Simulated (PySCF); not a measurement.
# NEVPT2(7,7)/def2-SVP run of C3H4Cl (SMILES Cl[C]1CC1)

What is the vertical doublet–quartet gap of C3H4Cl at NEVPT2(7,7)/def2-SVP? 

The calculation is run with PySCF 2.14.0.

1 further run of the same task is left out (set aside as unsound or not needed).

### Step 1. The structure to begin with

C3H4Cl has 8 atoms, charge 0, and is taken as a doublet. SMILES: `Cl[C]1CC1`. Geometry: relaxed at GFN2-xTB.

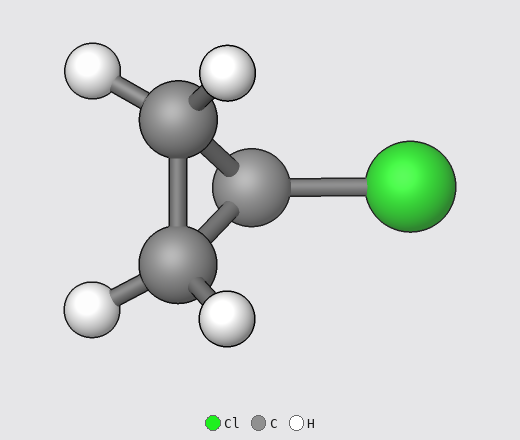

The structure, seen from a chosen angle (chlorine green, carbon grey, hydrogen white).

### Step 2. The energy at NEVPT2(7,7)/def2-SVP

Input file run.py:

```python
# Cl[C]1CC1
import numpy
from pyscf import gto, scf, mp, mcscf, mrpt

mol = gto.M(
    atom='''
Cl    -3.889491     1.992338    -1.188600
C     -1.621291     0.540651     0.534528
C      1.114598     0.999212     0.517010
C      0.020352    -1.571062    -0.201029
H      2.086900     1.134214     2.308036
H      1.933379     2.183843    -0.937890
H      0.072490    -2.176057    -2.155308
H      0.283062    -3.103119     1.123253
''',
    verbose=4,
    max_memory=1860,
    charge=0,
    unit='bohr',
    spin=1,
    basis='def2-svp',
)

mf = scf.ROHF(mol)
mf.conv_tol = 1e-10
mf.kernel()
if not mf.converged:
    mf = mf.newton().run(mf.mo_coeff, mf.mo_occ)

pt = mp.MP2(scf.addons.convert_to_uhf(mf)).run()
noons, natorbs = mcscf.addons.make_natural_orbitals(pt)
print('natural occupations', numpy.round(noons[:40], 4))
cas = mcscf.CASSCF(mf, 7, 7)
cas.fix_spin_(ss=0.75)
cas.natorb = True
cas.kernel(natorbs)
e_pt2 = mrpt.NEVPT(cas).kernel()
energy = cas.e_tot + e_pt2
print(f'total energy: {energy:.8f} hartree')
```

Run with:

```
$ OMP_NUM_THREADS=1 python run.py
```

The program printed:

```text
PySCF version 2.14.0

[... 64 lines left out ...]
converged SCF energy = -575.100938601076
[... 34 lines left out ...]
sorting_mo_energy = False
[... 36 lines left out ...]
1-step CASSCF converged in  11 macro (179 JK  39 micro) steps
[... 3 lines left out ...]
Natural orbital (expansion on meta-Lowdin AOs) in CAS space
[... 22 lines left out ...]
CASSCF energy = -575.157537843305
[... 7 lines left out ...]
Natural orbital (expansion on meta-Lowdin AOs) in CAS space
[... 30 lines left out ...]
Nevpt2 Energy = -0.472728513543072
total energy: -575.63026636 hartree
```

It took 16 s on 1 thread of Arm Neoverse V2, shared host; peak memory 0.26 GiB.

### Step 3. The quartet

Input file input.py:

```python
import numpy
from pyscf import gto, scf, mp, mcscf, mrpt

molecule = gto.M(
    atom='''
Cl    -3.889491     1.992338    -1.188600
C     -1.621291     0.540651     0.534528
C      1.114598     0.999212     0.517010
C      0.020352    -1.571062    -0.201029
H      2.086900     1.134214     2.308036
H      1.933379     2.183843    -0.937890
H      0.072490    -2.176057    -2.155308
H      0.283062    -3.103119     1.123253
''',
    spin=3,
    max_memory=1860,
    unit='bohr',
    verbose=3,
    basis='def2-svp',
)

calc0 = molecule.ROHF()
calc0.conv_tol = 1e-10
calc0.kernel()
if not calc0.converged:
    calc0 = calc0.newton().run(calc0.mo_coeff, calc0.mo_occ)

pt = mp.MP2(scf.addons.convert_to_uhf(calc0)).run()
noons, natorbs = mcscf.addons.make_natural_orbitals(pt)
print('natural occupations', numpy.round(noons[:40], 4))
cas = mcscf.CASSCF(calc0, 7, 7)
cas.fix_spin_(ss=3.75)
cas.natorb = True
cas.kernel(natorbs)
e_pt2 = mrpt.NEVPT(cas).kernel()
etot = cas.e_tot + e_pt2
print('E = %.10f Eh' % etot)
```

Run with:

```
$ OMP_NUM_THREADS=1 python input.py
```

The program printed:

```text
converged SCF energy = -574.813779224911
E(UMP2) = -575.348336382215  E_corr = -0.534557157303402
E(SCS-UMP2) = -575.333788718987  E_corr = -0.52000949407583
natural occupations [2.     1.9999 1.9998 1.9998 1.9998 1.9998 1.9998 1.9997 1.9859 1.9828
 1.9769 1.9709 1.9704 1.969  1.9678 1.9608 1.9512 1.95   1.0024 0.9945
 0.9904 0.0338 0.022  0.022  0.0197 0.0168 0.015  0.014  0.0139 0.0133
 0.0114 0.0104 0.0103 0.0099 0.0093 0.0088 0.0082 0.0082 0.0073 0.0068]
CASSCF energy = -574.848975982898
CASCI E = -574.848975982898  E(CI) = -11.3069292950588  S^2 = 3.7500000
Sr    (-1)',   E = -0.03075764413528
Si    (+1)',   E = -0.00885037070744
Sijrs (0)  ,   E = -0.21800054896518
Sijr  (+1) ,   E = -0.03145593951256
Srsi  (-1) ,   E = -0.10522683175310
Srs   (-2) ,   E = -0.03046675765049
Sij   (+2) ,   E = -0.00229781119980
Sir   (0)' ,   E = -0.07418768949634
Nevpt2 Energy = -0.501243593420175
E = -575.3502195763 Eh
```

Wall time 11 s (1 thread of Arm Neoverse V2, shared host); peak memory 0.26 GiB.

### Step 4. Summary of results

Level: NEVPT2(7,7)/def2-SVP.

| quantity | value |
| --- | --- |
| doublet: total energy | -575.63027 Eh |
| doublet: dipole moment (Hartree–Fock density) | 1.67 D |
| quartet: total energy | -575.35022 Eh |
| quartet: dipole moment (Hartree–Fock density) | 0.39 D |
| vertical energy of the quartet above the doublet | 7.620 eV |

What this shows: At this shape the quartet lies 7.62 eV (176 kcal/mol) above the doublet. Mulliken charges (doublet) of the mean-field density run from -0.14 on Cl1 to +0.08 on H5; they depend strongly on the basis. Mulliken charges (quartet) of the mean-field density run from -0.28 on C2 to +0.15 on Cl1.
